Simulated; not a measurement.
This input was run:

```
crystal:
  lattice:
    - [3.8079979286, 0.0, 0.0]
    - [0.0, 3.8079979286, 0.0]
    - [0.0, 0.0, 3.8079979286]
  atoms:
    - { symbol: Eu, position: [0.0, 0.0, 0.0], spin: 0.5 }
    - { symbol: Zn, position: [0.5, 0.5, 0.5] }
basis:
  ecutwfc: 420
  ecutrho_ratio: 4
kpoints:
  mp_grid: { grid: [8, 8, 8] }
hamiltonian:
  xc: pbe
  hubbard: { sites: [{ species: Eu, l: f, u_eff: 7.0 }] }
scf:
  occupations: { method: gaussian, width: 0.05 }
  lower_state_search: "off"
output:
  forces: true
  stress: true
  eigenvalues: true
  populations: true
  hubbard: { sites: [{ species: Eu, l: f }] }
magnetization:
  spin_polarized: true
checkpoint:
  read: start.run
  write: ck
  compress: false
  write_wavefunctions: false
  write_every: 100000
```

Command:
```bash
dft run input.yaml --threads 4 --pin off --max-ram 9216MiB --backend cpu --events-out ev --progress --plain --runs-dir out
```

How will the Eu f shell be filled?

Counting eigenvalues over 0.6 as filled, Eu has 7 filled f states (f⁷), 7 up and 0 down; the eigenvalues sum to 7.0.

Spin-orbit coupling is left out, which matters for Eu. Open shells can settle in several states, and this one need not be the lowest.

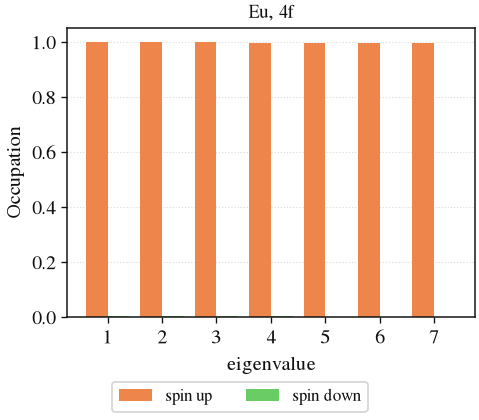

Eigenvalues of the local occupation matrix of the f shell (Löwdin-orthogonalised atomic projectors).

Timing: the PBE+U single point behind this (2 atoms in its input) took 2.5 s (wall time) on 4 threads of Arm Neoverse V1, with a peak memory of 0.44 GiB. The host was shared, and the program was a development build.
